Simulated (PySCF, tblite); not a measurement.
# C5H12GaNS: geometry, infrared bands and NMR shifts

What infrared bands and NMR shifts should C5H12GaNS (`C#[C][GaH2-][S@@+](C)CCN`) show?

Computed with tblite 0.8.0 and PySCF 2.14.0, with density-fitted response routines of our own, on a single molecule in the gas phase. Atoms are numbered from 0 throughout.

### Step 1. The starting structure

20 atoms, charge 0, multiplicity 1; geometry from: force field or distance geometry start.

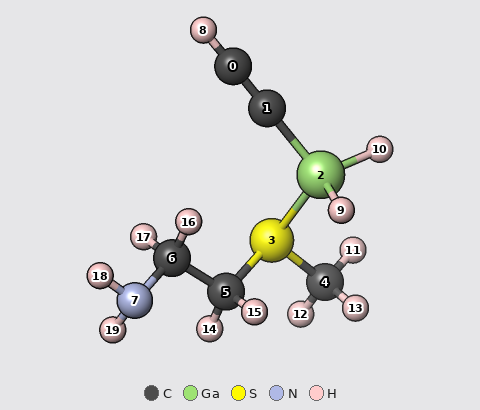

As it starts; carbon dark grey, gallium green, sulfur yellow, nitrogen light blue, hydrogen pink, atoms numbered.

### Step 2. Optimising the geometry with GFN2-xTB

What the job is given:

```
{"job": {"kind": "relax", "xc": "GFN2-xTB", "basis": "xTB"}, "charge": 0, "multiplicity": 1}
C      2.887100    -2.313700    -1.014500
C      2.410300    -1.196200    -1.094400
Ga     1.668900     0.586600    -1.191700
S      0.396600     0.972800     0.596700
C      0.276800     2.716300     0.882500
C     -1.238700     0.279100     0.379300
C     -1.183400    -1.243200     0.415200
N     -2.519800    -1.791400     0.260500
H      3.290100    -3.289100    -0.949800
H      0.742900     0.706000    -2.511600
H      2.843700     1.674600    -1.255300
H      1.289900     3.137100     1.020300
H     -0.338200     2.913800     1.790400
H     -0.196600     3.196400    -0.006500
H     -1.893300     0.661500     1.198700
H     -1.644300     0.624300    -0.580300
H     -0.538200    -1.611500    -0.404900
H     -0.751800    -1.593800     1.385500
H     -2.439500    -2.833900     0.211600
H     -3.067600    -1.585000     1.129500
```

On the command line:

```
> OMP_NUM_THREADS=1 python probes_run.py task.json out
```

The driver reads the jobs from task.json and runs them one after another.

What it wrote:

```text
step      E/eV     max force
  0    -654.60995    2.642
  1    -654.85582    2.432
  2    -654.88767    4.761
  3    -655.07539    0.723
  4    -655.10740    0.496
  5    -655.13358    0.423
  6    -655.14553    0.310
  7    -655.15829    0.299
  8    -655.16797    0.250
  9    -655.17600    0.217
 10    -655.18141    0.192
 11    -655.18586    0.196
 12    -655.19123    0.236
 13    -655.19819    0.259
 14    -655.20716    0.352
 15    -655.21838    0.345
 16    -655.23026    0.221
 17    -655.24005    0.215
 18    -655.24694    0.226
 19    -655.25192    0.231
 20    -655.25598    0.171
 21    -655.25952    0.135
 22    -655.26279    0.142
 23    -655.26643    0.163
 24    -655.27110    0.199
 25    -655.27601    0.169
 26    -655.27973    0.121
 27    -655.28216    0.108
 28    -655.28416    0.098
 29    -655.28665    0.108
 30    -655.28941    0.115
 31    -655.29148    0.100
 32    -655.29283    0.092
 33    -655.29421    0.086
 34    -655.29608    0.119
 35    -655.29803    0.110
 36    -655.29933    0.079
 37    -655.30004    0.068
 38    -655.30073    0.065
 39    -655.30178    0.098
 40    -655.30307    0.094
 41    -655.30419    0.072
 42    -655.30502    0.075
 43    -655.30578    0.069
 44    -655.30671    0.074
 45    -655.30789    0.084
 46    -655.30924    0.093
 47    -655.31078    0.139
 48    -655.31267    0.148
 49    -655.31526    0.133
 50    -655.31810    0.126
 51    -655.32048    0.104
 52    -655.32203    0.110
 53    -655.32362    0.100
 54    -655.32469    0.085
 55    -655.32535    0.062
 56    -655.32577    0.059
 57    -655.32634    0.069
 58    -655.32710    0.064
 59    -655.32780    0.070
 60    -655.32842    0.055
 61    -655.32899    0.060
 62    -655.32953    0.058
 63    -655.33005    0.074
 64    -655.33051    0.061
 65    -655.33093    0.053
 66    -655.33134    0.047
 67    -655.33172    0.056
 68    -655.33209    0.061
 69    -655.33246    0.049
 70    -655.33283    0.042
 71    -655.33318    0.040
 72    -655.33354    0.060
 73    -655.33395    0.066
 74    -655.33440    0.054
 75    -655.33486    0.052
 76    -655.33526    0.049
 77    -655.33566    0.053
 78    -655.33606    0.052
 79    -655.33645    0.039
 80    -655.33673    0.033
 81    -655.33693    0.029
 82    -655.33708    0.027
 83    -655.33720    0.024
 84    -655.33728    0.017
 85    -655.33734    0.017
 86    -655.33738    0.016
 87    -655.33742    0.012
 88    -655.33746    0.018
 89    -655.33750    0.022
 90    -655.33754    0.019
 91    -655.33757    0.014
 92    -655.33760    0.013
 93    -655.33764    0.018
 94    -655.33768    0.024
 95    -655.33773    0.024
 96    -655.33782    0.028
 97    -655.33796    0.033
 98    -655.33815    0.032
 99    -655.33834    0.029
100    -655.33848    0.031
101    -655.33861    0.037
102    -655.33876    0.041
103    -655.33897    0.042
104    -655.33922    0.048
105    -655.33941    0.043
106    -655.33945    0.121
107    -655.33956    0.016
108    -655.33961    0.026
109    -655.33972    0.048
110    -655.33979    0.036
111    -655.33984    0.016
112    -655.33988    0.022
113    -655.33993    0.035
114    -655.33999    0.029
115    -655.34005    0.016
116    -655.34010    0.018
117    -655.34016    0.029
118    -655.34023    0.028
119    -655.34031    0.027
120    -655.34042    0.033
121    -655.34054    0.031
122    -655.34063    0.022
123    -655.34068    0.010
124    -655.34070    0.008
```

Relaxation path: (not every step is listed)

```csv
step,energy from step 0 (eV),largest force (eV/Å)
0,0.0000,2.6418
1,-0.2459,2.4323
2,-0.2777,4.7613
3,-0.4654,0.7227
4,-0.4974,0.4964
5,-0.5236,0.4228
6,-0.5356,0.3099
7,-0.5483,0.2994
8,-0.5580,0.2496
19,-0.6420,0.2314
30,-0.6795,0.1149
41,-0.6942,0.0723
52,-0.7121,0.1098
63,-0.7201,0.0741
74,-0.7244,0.0543
85,-0.7274,0.0175
96,-0.7279,0.0282
107,-0.7296,0.0158
118,-0.7303,0.0277
119,-0.7304,0.0266
120,-0.7305,0.0328
121,-0.7306,0.0312
122,-0.7307,0.0217
123,-0.7307,0.0100
124,-0.7307,0.0079
```

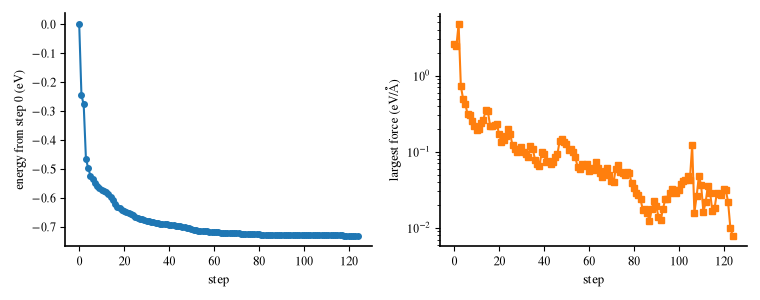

Energy and force, step by step.

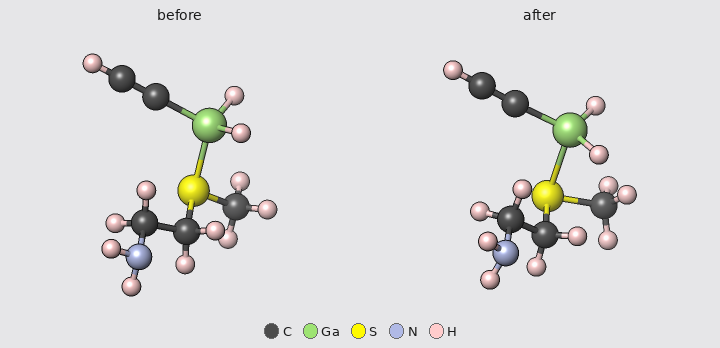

Before and after, at one scale.

Close pairs (by a distance rule), those that changed most:

```
   bond  before (Å)  after (Å)  change (Å)
 Ga2–S3       2.229      2.487      +0.259
 Ga2–H9       1.617      1.561      -0.056
Ga2–H10       1.602      1.552      -0.051
  S3–C4       1.771      1.816      +0.045
  S3–C5       1.790      1.825      +0.036
 N7–H18       1.047      1.013      -0.034
 N7–H19       1.048      1.015      -0.033
 C4–H12       1.114      1.086      -0.028
```

The final coordinates are the input of the step that follows.

### Step 3. Infrared spectrum with GFN2-xTB

What the job is given:

```
{"job": {"kind": "ir", "xc": "GFN2-xTB", "basis": "xTB"}, "charge": 0, "multiplicity": 1}
C      2.707558    -2.432242    -0.953277
C      2.256665    -1.311035    -0.991586
Ga     1.582486     0.513311    -1.117608
S      0.506887     0.970697     1.077848
C      0.256056     2.719577     0.658452
C     -1.144937     0.307344     0.673165
C     -1.038366    -1.174834     0.332760
N     -2.375573    -1.709213     0.161233
H      3.102130    -3.410787    -0.915596
H      0.320103     0.764566    -2.000770
H      2.625574     1.661822    -1.093110
H      1.162588     3.245702     0.948179
H     -0.590747     3.099393     1.222630
H      0.092064     2.825287    -0.416476
H     -1.782017     0.460004     1.545960
H     -1.546559     0.858928    -0.177896
H     -0.500686    -1.285071    -0.619051
H     -0.446188    -1.680663     1.116476
H     -2.339007    -2.636528    -0.244395
H     -2.853179    -1.775578     1.054274
```

What it wrote:

```text
mode    cm-1     km/mol
  1      46.0      0.71
  2      57.9      0.50
  3      76.6      0.42
  4      80.9      2.31
  5     104.8      2.35
  6     138.7      0.35
  7     163.1      0.73
  8     172.9      3.40
  9     182.8      2.87
 10     200.7      8.77
 11     237.9     39.21
 12     250.6     54.42
 13     286.3      0.11
 14     366.3     15.28
 15     430.9    133.70
 16     452.7     44.26
 17     512.5     24.58
 18     611.8    431.85
 19     678.6     46.13
 20     679.7     71.28
 21     717.4     26.89
 22     742.0    300.92
 23     744.1      6.45
 24     793.9     15.35
 25     898.2    141.47
 26     943.2      0.11
 27     948.0      8.78
 28     962.8      8.75
 29    1029.6     14.94
 30    1098.5     29.17
 31    1123.9     20.48
 32    1201.0      5.89
 33    1237.8      5.16
 34    1272.1      4.14
 35    1312.9      1.17
 36    1349.4      5.03
 37    1417.7      8.30
 38    1429.6      9.88
 39    1438.1      4.01
 40    1461.4      0.86
 41    1557.1     34.46
 42    1640.8    271.26
 43    1712.1    447.70
 44    2137.7     28.90
 45    2810.1     71.70
 46    2897.0     33.05
 47    2944.0      1.58
 48    2969.3      4.89
 49    2973.6     16.96
 50    3031.4      0.06
 51    3039.4      4.91
 52    3312.3      7.41
 53    3389.6      7.95
 54    3434.0      2.68
```

The strongest bands and the atoms that carry them (share of the mass-weighted mode):

| cm⁻¹ | km/mol | atoms |
| --- | --- | --- |
| 431 | 133.7 | H10 54 %, H9 31 % |
| 612 | 431.9 | H9 56 %, H10 38 % |
| 680 | 71.3 | H8 79 %, C0 17 % |
| 742 | 300.9 | H9 47 %, H10 37 % |
| 898 | 141.5 | H19 36 %, H18 20 %, N7 11 % |
| 1641 | 271.3 | H9 90 % |
| 1712 | 447.7 | H10 90 % |
| 2810 | 71.7 | H17 92 % |

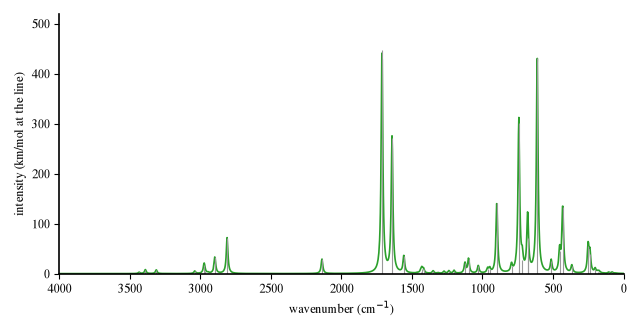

The infrared spectrum from these modes, unscaled. Lines are broadened to a width of 14 cm⁻¹ (Lorentzian).

### Step 4. Shielding tensors: PBE0/pcSseg-1

The job, as its differences from that of step 3:

```diff
@@ -1,2 +1,2 @@
-{"job": {"kind": "ir", "xc": "GFN2-xTB", "basis": "xTB"}, "charge": 0, "multiplicity": 1}
+{"job": {"kind": "nmr", "xc": "PBE0", "basis": "pcSseg-1"}, "charge": 0, "multiplicity": 1}
 C      2.707558    -2.432242    -0.953277
```

Method: GIAO PBE0/pcSseg-1 NMR shielding, non-relativistic, gas phase.

What it wrote:

```text
coarse grid: 74416 points
cycle   1  E = -2574.4031867996  dE =  1.167e-01  |g| = 1.053e+00  |ddm| = 4.118e+00
cycle   2  E = -2574.3505108045  dE =  5.268e-02  |g| = 1.207e+00  |ddm| = 1.489e+00
cycle   3  E = -2574.5200526088  dE = -1.695e-01  |g| = 1.103e-01  |ddm| = 8.723e-01
cycle   4  E = -2574.5206310742  dE = -5.785e-04  |g| = 8.479e-02  |ddm| = 1.201e-01
cycle   5  E = -2574.5223442631  dE = -1.713e-03  |g| = 1.783e-02  |ddm| = 6.354e-02
cycle   6  E = -2574.5224246072  dE = -8.034e-05  |g| = 3.311e-03  |ddm| = 1.995e-02
cycle   7  E = -2574.5224273222  dE = -2.715e-06  |g| = 9.205e-04  |ddm| = 3.822e-03
final grid: 156536 points
cycle   8  E = -2574.5225325739  dE = -1.353e-07  |g| = 1.184e-03  |ddm| = 4.486e-03
cycle   9  E = -2574.5225323406  dE =  2.333e-07  |g| = 1.609e-03  |ddm| = 2.181e-03
cycle  10  E = -2574.5225328581  dE = -5.175e-07  |g| = 1.624e-04  |ddm| = 1.253e-03
cycle  11  E = -2574.5225328639  dE = -5.882e-09  |g| = 4.577e-05  |ddm| = 1.280e-04
cycle  12  E = -2574.5225328645  dE = -5.230e-10  |g| = 1.027e-05  |ddm| = 4.737e-05
converged SCF energy = -2574.5225328645

GIAO shielding tensors (ppm)
atom      isotropic    diamagn.    paramagn.     s11        s22        s33       span
  0 C       83.589     261.531    -177.942     -0.974      0.865    250.878    251.852
  1 C       86.687     264.048    -177.361    -16.777    -12.843    289.681    306.458
  2 Ga    1491.167    2638.143   -1146.976   1433.433   1511.133   1528.935     95.502
  3 S      589.760    1059.226    -469.466    449.271    565.412    754.598    305.327
  4 C      161.458     252.402     -90.944    144.391    153.509    186.473     42.083
  5 C      139.351     254.645    -115.294    110.035    137.695    170.322     60.287
  6 C      139.933     247.515    -107.581    119.223    134.062    166.515     47.291
  7 N      230.155     310.845     -80.690    191.184    245.429    253.851     62.667
  8 H       29.989      33.764      -3.774     24.415     24.870     40.683     16.267
  9 H       27.507      29.489      -1.982     21.577     24.578     36.365     14.788
 10 H       27.450      29.075      -1.625     20.314     23.808     38.227     17.912
 11 H       29.479      29.275       0.203     24.382     25.798     38.256     13.874
 12 H       29.622      29.439       0.183     23.931     26.854     38.080     14.149
 13 H       29.260      30.293      -1.033     23.655     29.428     34.696     11.041
 14 H       28.994      32.699      -3.705     23.333     28.475     35.174     11.841
 15 H       29.376      33.025      -3.649     25.773     29.078     33.278      7.505
 16 H       27.770      31.932      -4.162     20.944     27.886     34.480     13.536
 17 H       28.508      32.874      -4.366     22.725     30.927     31.872      9.147
 18 H       30.473      29.374       1.099     22.541     27.756     41.123     18.582
 19 H       31.409      29.620       1.789     23.881     29.378     40.968     17.087
```

Run time: 97 s. Hardware: 1 thread of Arm Neoverse N1, shared host; peak memory 0.96 GiB.

The references, computed at this level on geometries of the same kind, shield at (ppm): ¹H TMS 31.72, ¹³C TMS 186.9, ¹⁵N NH3 267.7, ³³S CS2 504. Their shielding less the atom's gives the shift. The references are single molecules in the gas phase, so shifts against H2O, NH3, PH3, H3PO4 or CFCl3 are not on the usual liquid scales and can be off by tens of ppm. Atoms listed in one row are averaged.

| atoms | environment | σ (ppm) | δ (ppm) |
| --- | --- | --- | --- |
| C0 | terminal alkyne carbon | 83.6 | 103.3 |
| C1 | alkyne carbon | 86.7 | 100.2 |
| C5 | sp3 CH2 bonded to S | 139.4 | 47.6 |
| C6 | sp3 CH2 bonded to N | 139.9 | 47.0 |
| C4 | methyl carbon bonded to S | 161.5 | 25.5 |
| H10 | hydrogen on a Ga bonded to C, S | 27.45 | 4.27 |
| H9 | hydrogen on a Ga bonded to C, S | 27.51 | 4.21 |
| H16 | hydrogen on an sp3 CH2 bonded to N | 27.77 | 3.95 |
| H17 | hydrogen on an sp3 CH2 bonded to N | 28.51 | 3.21 |
| H14 | hydrogen on an sp3 CH2 bonded to S | 28.99 | 2.72 |
| H15 | hydrogen on an sp3 CH2 bonded to S | 29.38 | 2.34 |
| H11, H12, H13 | hydrogen on a methyl carbon bonded to S | 29.45 | 2.26 |
| H8 | hydrogen on a terminal alkyne carbon | 29.99 | 1.73 |
| H18, H19 | hydrogen on an amine nitrogen | 30.94 | 0.78 |
| Ga2 | Ga bonded to C, S, 2 H | 1491 | – |
| S3 | sulfur bonded to 2 C, Ga | 590 | -86 |
| N7 | amine nitrogen | 230.2 | 37.6 |

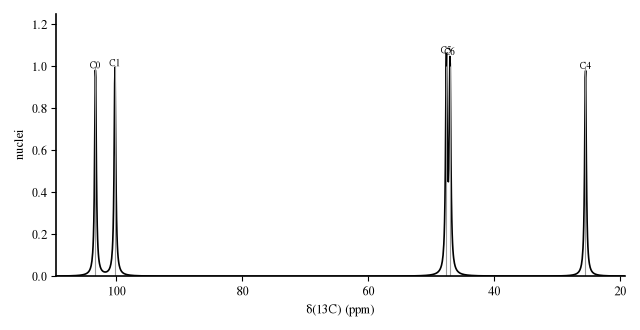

¹³C lines at the computed shifts, without couplings. Lines are broadened to a width of 0.31 ppm (Lorentzian).

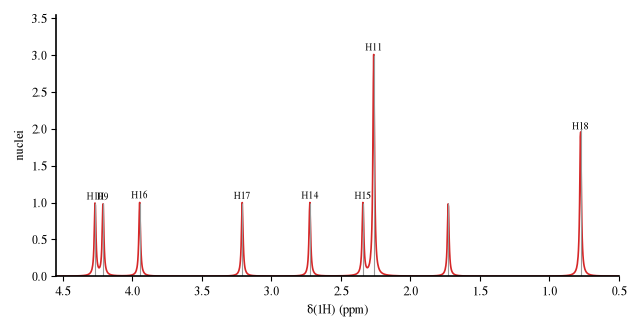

¹H lines at the computed shifts, without couplings. Lines are broadened to a width of 0.01 ppm (Lorentzian).

The run also stored atomic charges by several schemes (e):

| atoms | Mulliken | IAO | Hirshfeld | ESP fit |
| --- | --- | --- | --- | --- |
| C0 | -0.28 | -0.24 | -0.13 | -0.36 |
| C1 | -0.22 | -0.30 | -0.21 | -0.31 |
| Ga2 | 0.41 | 0.30 | 0.27 | 0.66 |
| S3 | -0.07 | 0.29 | 0.15 | -0.09 |
| C4 | -0.36 | -0.49 | -0.10 | -0.41 |
| C5 | -0.31 | -0.33 | -0.06 | -0.18 |
| C6 | -0.09 | -0.13 | -0.03 | 0.22 |
| N7 | -0.45 | -0.57 | -0.23 | -1.00 |

IAO charges:

C0 -0.24; C1 -0.30; Ga2 0.30; S3 0.29; C4 -0.49; C5 -0.33; C6 -0.13; N7 -0.57; H8 0.19; H9 -0.16; H10 -0.15; H11 0.18; H12 0.17; H13 0.17; H14 0.15; H15 0.16; H16 0.16; H17 0.11; H18 0.25; H19 0.24

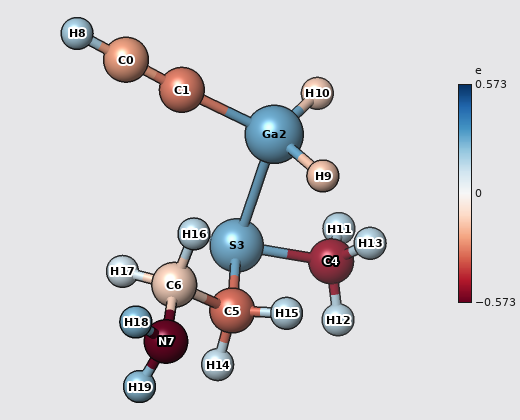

IAO charges, as colours on the atoms.

Mayer bond orders: C0–C1 2.65, C1–Ga2 0.72, Ga2–S3 0.35, S3–C4 0.97, S3–C5 0.93, C5–C6 1.00, C6–N7 1.03.

### Step 5. Outcome

```
                                                              quantity                                                     value
                             strongest single infrared mode (GFN2-xTB)                                     1712 cm⁻¹, 448 km/mol
                                          zero-point energy (GFN2-xTB)                                             93.9 kcal/mol
                                ¹³C shifts against TMS (PBE0/pcSseg-1)                        103.3, 100.2, 47.6, 47.0, 25.5 ppm
¹H shifts against TMS (PBE0/pcSseg-1, means over atoms taken as alike)  4.27, 4.21, 3.95, 3.21, 2.72, 2.34, 2.26, 1.73, 0.78 ppm
                                ³³S shifts against CS2 (PBE0/pcSseg-1)                                                   -86 ppm
                                ¹⁵N shifts against NH3 (PBE0/pcSseg-1)                                                  37.6 ppm
                                      shieldings of Ga (PBE0/pcSseg-1)                                            Ga2 1491.2 ppm
```

The optimisation took 124 steps and gained 0.731 eV; among the close pairs (by a distance rule), Ga2–S3 changed most, from 2.229 to 2.487 Å. All 54 modes are real, so the xTB geometry is a minimum. The strongest single mode, at 1712 cm⁻¹, moves mainly H10. GFN2-xTB is a fitted tight-binding method: band positions and strengths are rough. Its intensities can rank the bands wrongly. Spin-orbit coupling is left out, which matters for shieldings and couplings at and beside the heavy atoms.
